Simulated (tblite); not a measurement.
C$_{5}$H$_{10}$O$_{3}$Si: geometry relaxation (part 1 of 4)

- system: C$_{5}$H$_{10}$O$_{3}$Si
- method: GFN2-xTB geometry optimisation, gas phase (tblite 0.8.0)

It belongs to a series of runs on one base structure; here: H on C replaced by OCH3.

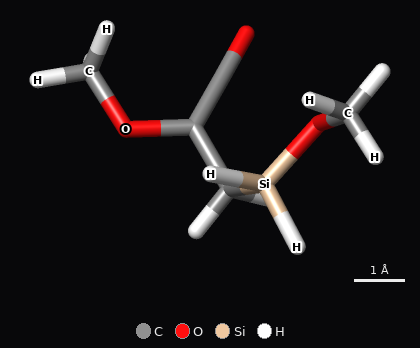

The starting structure (stick view, seen at a tilt).

Summary:

| quantity | value |
| --- | --- |
| outcome | converged |
| total energy | −808.7856 eV |
| hardware | 1 CPU thread, shared host |
| wall time | 2.9 s |
| peak memory | 0.18 GiB |

Input:
```
{"job": {"kind": "relax", "xc": "GFN2-xTB", "basis": "xTB"}, "charge": 0, "multiplicity": 1}
C      2.857300     0.352600     1.851000
O      1.784800     0.720500     0.969500
Si     1.607200    -0.150900    -0.429600
C      0.127700     0.427700    -1.449100
C     -1.195300     0.290400    -0.729200
C     -1.731100     1.232800    -0.008600
O     -2.223700     2.076000     0.645700
O     -1.881000    -0.871800    -1.016000
C     -3.105400    -1.098500    -0.314200
H      2.726200    -0.672200     2.221600
H      3.820200     0.473000     1.363200
H      2.816300     1.022800     2.718300
H      2.832900     0.001600    -1.224300
H      1.471300    -1.584600    -0.087700
H      0.095900    -0.148400    -2.370600
H      0.283200     1.465600    -1.725100
H     -3.496900    -2.070100    -0.611900
H     -3.857800    -0.345400    -0.582800
H     -2.941700    -1.111900     0.772400
```

The first line tells a small driver script what to run in tblite; the rest is the geometry in Å.

Launch command:
```bash
OMP_NUM_THREADS=1 python <driver script> task.json out
```

Log:
```
step      E/eV     max force
  0    -808.53245    1.164
  1    -808.58652    0.591
  2    -808.60539    1.463
  3    -808.61649    1.005
  4    -808.63037    0.320
  5    -808.64126    0.244
  6    -808.64874    0.290
  7    -808.65401    0.190
  8    -808.65819    0.141
  9    -808.66322    0.270
 10    -808.66881    0.329
 11    -808.67435    0.243
 12    -808.67942    0.188
 13    -808.68455    0.243
 14    -808.69032    0.321
 15    -808.69627    0.265
 16    -808.70161    0.191
 17    -808.70677    0.181
 18    -808.71275    0.267
 19    -808.71891    0.273
 20    -808.72396    0.189
 21    -808.72810    0.172
 22    -808.73204    0.189
 23    -808.73598    0.230
 24    -808.73939    0.156
 25    -808.74187    0.110
 26    -808.74373    0.116
 27    -808.74543    0.151
 28    -808.74686    0.114
 29    -808.74780    0.064
 30    -808.74840    0.067
 31    -808.74891    0.079
 32    -808.74944    0.069
 33    -808.74995    0.051
 34    -808.75040    0.048
 35    -808.75085    0.055
 36    -808.75131    0.061
 37    -808.75176    0.050
 38    -808.75218    0.045
 39    -808.75253    0.053
 40    -808.75282    0.050
 41    -808.75309    0.036
 42    -808.75339    0.043
 43    -808.75377    0.055
 44    -808.75421    0.062
 45    -808.75461    0.058
 46    -808.75496    0.046
 47    -808.75534    0.053
 48    -808.75579    0.072
 49    -808.75626    0.064
 50    -808.75664    0.041
 51    -808.75694    0.041
 52    -808.75726    0.065
 53    -808.75768    0.073
 54    -808.75815    0.055
 55    -808.75857    0.042
 56    -808.75893    0.042
 57    -808.75926    0.048
 58    -808.75955    0.043
 59    -808.75976    0.039
 60    -808.75992    0.046
 61    -808.76008    0.053
 62    -808.76030    0.052
 63    -808.76058    0.041
 64    -808.76087    0.034
 65    -808.76111    0.032
 66    -808.76128    0.031
 67    -808.76141    0.027
 68    -808.76153    0.029
 69    -808.76165    0.029
 70    -808.76176    0.021
 71    -808.76183    0.021
 72    -808.76191    0.020
 73    -808.76200    0.025
 74    -808.76213    0.032
 75    -808.76228    0.030
 76    -808.76241    0.037
 77    -808.76253    0.033
 78    -808.76268    0.039
 79    -808.76291    0.049
 80    -808.76318    0.042
 81    -808.76344    0.036
 82    -808.76367    0.037
 83    -808.76396    0.063
 84    -808.76432    0.073
 85    -808.76467    0.061
 86    -808.76493    0.036
 87    -808.76511    0.028
 88    -808.76530    0.032
 89    -808.76550    0.035
 90    -808.76568    0.028
 91    -808.76585    0.034
 92    -808.76604    0.038
 93    -808.76626    0.046
 94    -808.76650    0.038
 95    -808.76675    0.035
 96    -808.76700    0.034
 97    -808.76726    0.043
 98    -808.76751    0.048
 99    -808.76772    0.034
100    -808.76792    0.031
101    -808.76815    0.038
102    -808.76839    0.053
103    -808.76855    0.039
104    -808.76865    0.023
105    -808.76872    0.025
106    -808.76879    0.128
107    -808.76892    0.050
108    -808.76909    0.019
109    -808.76928    0.024
110    -808.76935    0.020
111    -808.76947    0.027
112    -808.76964    0.032
113    -808.76987    0.030
114    -808.77009    0.033
115    -808.77025    0.056
116    -808.77039    0.046
117    -808.77056    0.023
118    -808.77072    0.045
119    -808.77079    0.039
120    -808.77086    0.036
121    -808.77092    0.020
122    -808.77099    0.027
123    -808.77106    0.049
124    -808.77117    0.060
125    -808.77131    0.052
126    -808.77149    0.037
127    -808.77171    0.051
128    -808.77198    0.071
129    -808.77231    0.072
130    -808.77266    0.059
131    -808.77293    0.047
132    -808.77310    0.030
133    -808.77323    0.031
134    -808.77331    0.047
135    -808.77355    0.042
136    -808.77369    0.027
137    -808.77380    0.036
138    -808.77388    0.024
139    -808.77393    0.017
140    -808.77402    0.019
141    -808.77413    0.037
142    -808.77423    0.043
143    -808.77436    0.029
144    -808.77452    0.031
145    -808.77473    0.032
146    -808.77493    0.048
147    -808.77513    0.049
148    -808.77538    0.036
149    -808.77574    0.044
150    -808.77616    0.057
151    -808.77649    0.058
152    -808.77685    0.051
153    -808.77717    0.061
154    -808.77759    0.086
155    -808.77796    0.062
156    -808.77827    0.101
157    -808.77842    0.024
158    -808.77861    0.040
159    -808.77878    0.061
160    -808.77892    0.040
161    -808.77905    0.024
162    -808.77911    0.082
163    -808.77921    0.023
164    -808.77926    0.025
165    -808.77936    0.036
166    -808.77938    0.052
167    -808.77945    0.040
168    -808.77949    0.013
169    -808.77953    0.024
170    -808.77959    0.017
171    -808.77963    0.030
172    -808.77968    0.025
173    -808.77972    0.036
174    -808.77976    0.023
175    -808.77982    0.024
176    -808.77986    0.013
177    -808.77991    0.029
178    -808.77996    0.026
179    -808.78003    0.024
180    -808.78012    0.024
181    -808.78026    0.029
182    -808.78039    0.030
183    -808.78050    0.029
184    -808.78057    0.021
185    -808.78063    0.019
186    -808.78070    0.026
187    -808.78076    0.027
188    -808.78082    0.022
189    -808.78088    0.016
190    -808.78093    0.018
191    -808.78100    0.026
192    -808.78112    0.031
193    -808.78130    0.028
194    -808.78153    0.032
195    -808.78179    0.041
196    -808.78210    0.055
197    -808.78231    0.070
198    -808.78256    0.050
199    -808.78275    0.040
200    -808.78293    0.021
201    -808.78304    0.025
202    -808.78321    0.027
203    -808.78337    0.026
204    -808.78355    0.038
205    -808.78373    0.046
206    -808.78394    0.048
207    -808.78413    0.063
208    -808.78444    0.042
209    -808.78476    0.038
210    -808.78503    0.052
211    -808.78524    0.066
212    -808.78541    0.050
213    -808.78549    0.023
214    -808.78554    0.011
215    -808.78557    0.008
```

Trajectory as extended XYZ (Å, eV, eV/Å), 43 of the 216 frames kept, from step=0 to step=215:
```
19
Properties=species:S:1:pos:R:3:forces:R:3 step=0 energy=-808.53245
C     2.8573    0.3526    1.8510   -0.8800   0.4490   0.1410
O     1.7848    0.7205    0.9695    0.6500  -0.8650  -0.2460
Si    1.6072   -0.1509   -0.4296    0.3750  -0.2140   0.7710
C     0.1277    0.4277   -1.4491   -0.1640   0.2910   0.3390
C    -1.1953    0.2904   -0.7292    0.0230   0.3330  -0.2370
C    -1.7311    1.2328   -0.0086    0.0510   0.0430  -0.0890
O    -2.2237    2.0760    0.6457    0.0430   0.1190   0.1680
O    -1.8810   -0.8718   -1.0160   -0.6410  -0.9660   0.1020
C    -3.1054   -1.0985   -0.3142    0.4200   0.2240  -0.1490
H     2.7262   -0.6722    2.2216    0.0920   0.1820  -0.2880
H     3.8202    0.4730    1.3632    0.0000  -0.1340  -0.0970
H     2.8163    1.0228    2.7183   -0.0620  -0.0190  -0.2190
H     2.8329    0.0016   -1.2243   -0.0120   0.0270  -0.0650
H     1.4713   -1.5846   -0.0877   -0.0350   0.2110  -0.0490
H     0.0959   -0.1484   -2.3706   -0.1520  -0.0560   0.1180
H     0.2832    1.4656   -1.7251   -0.1000   0.1630  -0.0530
H    -3.4969   -2.0701   -0.6119    0.2720  -0.0310  -0.1510
H    -3.8578   -0.3454   -0.5828    0.1490   0.0760   0.1540
H    -2.9417   -1.1119    0.7724   -0.0290   0.1650  -0.1490
19
Properties=species:S:1:pos:R:3:forces:R:3 step=5 energy=-808.64126
C     2.8395    0.3658    1.8563   -0.1050   0.0290  -0.0350
O     1.8069    0.6795    0.9572   -0.0310  -0.0640  -0.0610
Si    1.6223   -0.1719   -0.4185   -0.0390  -0.0320   0.0030
C     0.1253    0.4425   -1.4237   -0.0870   0.0760   0.0480
C    -1.2182    0.2939   -0.7530   -0.0110   0.0980   0.0020
C    -1.7367    1.2324   -0.0118    0.0080  -0.2260  -0.0920
O    -2.2095    2.0789    0.6517    0.0280   0.1630   0.0850
O    -1.8823   -0.9063   -1.0111    0.0130  -0.0440   0.0340
C    -3.0948   -1.0961   -0.3192    0.1130   0.0070  -0.0360
H     2.7331   -0.6610    2.2038    0.0210  -0.0650   0.0690
H     3.8069    0.4622    1.3661    0.1000   0.0250  -0.0070
H     2.7993    1.0389    2.7104   -0.1180   0.0890  -0.0470
H     2.8308    0.0021   -1.2315    0.0230  -0.0210  -0.0970
H     1.4658   -1.5859   -0.0882   -0.0370  -0.1310  -0.0110
H     0.0856   -0.1459   -2.3413   -0.0090   0.0000   0.1110
H     0.2729    1.4789   -1.7248   -0.0460   0.0220   0.0780
H    -3.4722   -2.0702   -0.6242    0.0520  -0.0290  -0.0420
H    -3.8422   -0.3337   -0.5713    0.1000   0.0510  -0.0170
H    -2.9421   -1.0948    0.7656    0.0240   0.0520   0.0130
19
Properties=species:S:1:pos:R:3:forces:R:3 step=10 energy=-808.66881
C     2.8256    0.3680    1.8492    0.1320  -0.0290   0.0720
O     1.8015    0.6492    0.9386   -0.0150  -0.0250   0.0000
Si    1.6157   -0.2013   -0.4287    0.0030  -0.0610  -0.1480
C     0.1123    0.4614   -1.4012    0.0760  -0.0660   0.0020
C    -1.2358    0.2989   -0.7569    0.0440  -0.1220   0.0580
C    -1.7569    1.2169    0.0025    0.0120   0.2770   0.1770
O    -2.1789    2.1029    0.6549    0.0360  -0.1140  -0.0950
O    -1.8577   -0.9220   -1.0052    0.1180   0.0460   0.0050
C    -3.0696   -1.0984   -0.3245   -0.0630  -0.0280   0.0200
H     2.7413   -0.6586    2.2221   -0.0140   0.1200   0.0050
H     3.8107    0.4711    1.3774   -0.1490   0.0300   0.0440
H     2.7505    1.0669    2.6816   -0.0350   0.0010  -0.0130
H     2.8219   -0.0115   -1.2629   -0.1500  -0.0880   0.0210
H     1.4511   -1.6230   -0.0996   -0.0110   0.0310  -0.0770
H     0.0783   -0.1434   -2.3059   -0.0320   0.0940  -0.0770
H     0.2554    1.4991   -1.6962    0.0190  -0.0100   0.0420
H    -3.4474   -2.0711   -0.6355   -0.0310   0.0160   0.0510
H    -3.7977   -0.3181   -0.5810    0.0140  -0.0200  -0.0710
H    -2.9303   -1.0776    0.7638    0.0440  -0.0540  -0.0160
19
Properties=species:S:1:pos:R:3:forces:R:3 step=15 energy=-808.69627
C     2.8094    0.3775    1.8521   -0.1580   0.0770  -0.0250
O     1.7942    0.5953    0.9114   -0.0230   0.0070   0.0320
Si    1.6015   -0.2488   -0.4572    0.0150  -0.0110   0.1390
C     0.1117    0.4671   -1.3851   -0.0140   0.0620  -0.0560
C    -1.2191    0.2952   -0.7122    0.0400   0.0840  -0.0060
C    -1.7353    1.2310    0.0341    0.0770  -0.1980  -0.1590
O    -2.1543    2.1364    0.6571   -0.0090   0.0570   0.0790
O    -1.8111   -0.9310   -0.9802   -0.0700  -0.0530   0.1000
C    -3.0425   -1.1044   -0.3298    0.0350   0.0140   0.0100
H     2.7440   -0.6300    2.2629   -0.0020  -0.0480   0.0250
H     3.7902    0.5025    1.3953    0.0640   0.0210  -0.0260
H     2.6824    1.1040    2.6520    0.0090   0.0420   0.0480
H     2.7709   -0.0673   -1.3107    0.1700  -0.0410  -0.1440
H     1.4274   -1.6649   -0.1500   -0.0430  -0.1160  -0.0280
H     0.0538   -0.0982   -2.3134   -0.0640   0.0830  -0.0720
H     0.2506    1.5140   -1.6392    0.0950   0.0560   0.0160
H    -3.4378   -2.0727   -0.6282    0.0470  -0.0210  -0.0430
H    -3.7434   -0.3132   -0.6234   -0.0570  -0.0380   0.0800
H    -2.9024   -1.0832    0.7571   -0.1140   0.0250   0.0300
19
Properties=species:S:1:pos:R:3:forces:R:3 step=20 energy=-808.72396
C     2.7724    0.4029    1.8601    0.0570  -0.0560  -0.0340
O     1.7716    0.5443    0.8921    0.0200  -0.0600  -0.1010
Si    1.6041   -0.3070   -0.4798   -0.0130   0.0030  -0.1750
C     0.1246    0.4866   -1.3874    0.0260  -0.0140   0.0100
C    -1.1881    0.2927   -0.6854   -0.0120  -0.0240  -0.0600
C    -1.7057    1.2344    0.0459   -0.0680   0.0880   0.0750
O    -2.1163    2.1496    0.6645    0.0440  -0.0780  -0.0250
O    -1.7665   -0.9490   -0.9227    0.0310   0.0470  -0.0170
C    -3.0213   -1.1115   -0.3216   -0.0270  -0.0090   0.0580
H     2.7422   -0.5961    2.3044   -0.0320   0.0580   0.0140
H     3.7618    0.5417    1.4135   -0.0580   0.0350   0.0290
H     2.6176    1.1535    2.6385   -0.0430  -0.0500  -0.0940
H     2.7601   -0.1490   -1.3885   -0.0460  -0.0490   0.1770
H     1.3879   -1.7368   -0.2143    0.0160   0.1300   0.0010
H     0.0076   -0.0078   -2.3519    0.1260   0.0480   0.0040
H     0.2879    1.5474   -1.5736    0.0290  -0.0420   0.0540
H    -3.4062   -2.0804   -0.6354    0.0560  -0.0010   0.0040
H    -3.7174   -0.3236   -0.6348   -0.0090  -0.0090   0.0030
H    -2.9261   -1.0827    0.7689   -0.0960  -0.0180   0.0760
19
Properties=species:S:1:pos:R:3:forces:R:3 step=26 energy=-808.74373
C     2.7394    0.4128    1.8467    0.0570  -0.0140   0.0100
O     1.7677    0.4814    0.8462   -0.0370   0.0890   0.0320
Si    1.5951   -0.3544   -0.5273    0.0750  -0.0300   0.0170
C     0.1326    0.5045   -1.3870    0.0400   0.0010  -0.0160
C    -1.1723    0.2982   -0.6756   -0.0220  -0.0130  -0.0130
C    -1.6826    1.2393    0.0607   -0.0050   0.0890   0.0750
O    -2.0812    2.1586    0.6800   -0.0170  -0.0130  -0.0090
O    -1.7333   -0.9568   -0.8683    0.0240  -0.0040   0.0050
C    -3.0051   -1.1177   -0.3015   -0.0350  -0.0180  -0.0010
H     2.7295   -0.5618    2.3425   -0.0130   0.0080  -0.0640
H     3.7352    0.5832    1.4289   -0.0210  -0.0380   0.0000
H     2.5319    1.1868    2.5884   -0.0610  -0.0070  -0.0650
H     2.7620   -0.2319   -1.4097    0.0570   0.0070   0.0190
H     1.3543   -1.7698   -0.2674   -0.0430  -0.0730   0.0120
H     0.0166    0.0835   -2.3835    0.0250  -0.0010  -0.0350
H     0.3263    1.5687   -1.4964   -0.0210   0.0500   0.0220
H    -3.3610   -2.0908   -0.6349   -0.0280  -0.0120   0.0430
H    -3.6938   -0.3359   -0.6443   -0.0160  -0.0140  -0.0140
H    -2.9711   -1.0887    0.7950    0.0400  -0.0070  -0.0200
19
Properties=species:S:1:pos:R:3:forces:R:3 step=31 energy=-808.74891
C     2.7350    0.4133    1.8385   -0.0600   0.0180  -0.0260
O     1.7645    0.4875    0.8361    0.0100  -0.0090  -0.0290
Si    1.6023   -0.3635   -0.5308   -0.0420   0.0020   0.0100
C     0.1401    0.5077   -1.3881   -0.0190   0.0160   0.0040
C    -1.1723    0.3052   -0.6802    0.0160   0.0080   0.0160
C    -1.6732    1.2444    0.0691    0.0330  -0.0680  -0.0240
O    -2.0848    2.1596    0.6848   -0.0130   0.0190  -0.0010
O    -1.7304   -0.9552   -0.8578   -0.0160   0.0000  -0.0130
C    -3.0075   -1.1206   -0.2973    0.0350   0.0080  -0.0020
H     2.7211   -0.5614    2.3307   -0.0240  -0.0140  -0.0220
H     3.7324    0.5802    1.4267   -0.0020   0.0030  -0.0090
H     2.5085    1.1896    2.5694    0.0320   0.0050   0.0340
H     2.7834   -0.2424   -1.3952    0.0240  -0.0120   0.0130
H     1.3416   -1.7791   -0.2693   -0.0080   0.0030   0.0020
H     0.0334    0.1007   -2.3931   -0.0160   0.0180   0.0300
H     0.3296    1.5760   -1.4797    0.0140  -0.0080   0.0090
H    -3.3602   -2.0979   -0.6235    0.0080   0.0080   0.0090
H    -3.6992   -0.3439   -0.6463    0.0060  -0.0230   0.0010
H    -2.9741   -1.0913    0.7986    0.0210   0.0250  -0.0030
19
Properties=species:S:1:pos:R:3:forces:R:3 step=36 energy=-808.75131
C     2.7207    0.4176    1.8298    0.0380  -0.0200   0.0100
O     1.7592    0.4911    0.8213   -0.0210   0.0270   0.0180
Si    1.5987   -0.3732   -0.5368    0.0300   0.0090  -0.0020
C     0.1429    0.5144   -1.3854    0.0220  -0.0150   0.0020
C    -1.1667    0.3045   -0.6775   -0.0090  -0.0120  -0.0180
C    -1.6635    1.2391    0.0786   -0.0460   0.0360   0.0160
O    -2.0845    2.1593    0.6813    0.0210  -0.0250   0.0020
O    -1.7245   -0.9557   -0.8575    0.0230  -0.0050  -0.0120
C    -2.9988   -1.1214   -0.2943   -0.0140  -0.0050   0.0000
H     2.7044   -0.5602    2.3163   -0.0250  -0.0010   0.0040
H     3.7219    0.5819    1.4242   -0.0080   0.0030  -0.0160
H     2.5014    1.1924    2.5660   -0.0180  -0.0200  -0.0150
H     2.7968   -0.2598   -1.3835   -0.0370  -0.0250   0.0140
H     1.3275   -1.7876   -0.2736   -0.0040   0.0290   0.0020
H     0.0316    0.1213   -2.3935   -0.0150   0.0030  -0.0300
H     0.3382    1.5823   -1.4618    0.0020   0.0020   0.0080
H    -3.3527   -2.1003   -0.6123    0.0320  -0.0290   0.0130
H    -3.6974   -0.3549   -0.6494    0.0060   0.0300  -0.0040
H    -2.9652   -1.0816    0.8009    0.0230   0.0190   0.0080
```

Hardware used: one thread of Arm Neoverse N1. The machine was shared with other jobs.
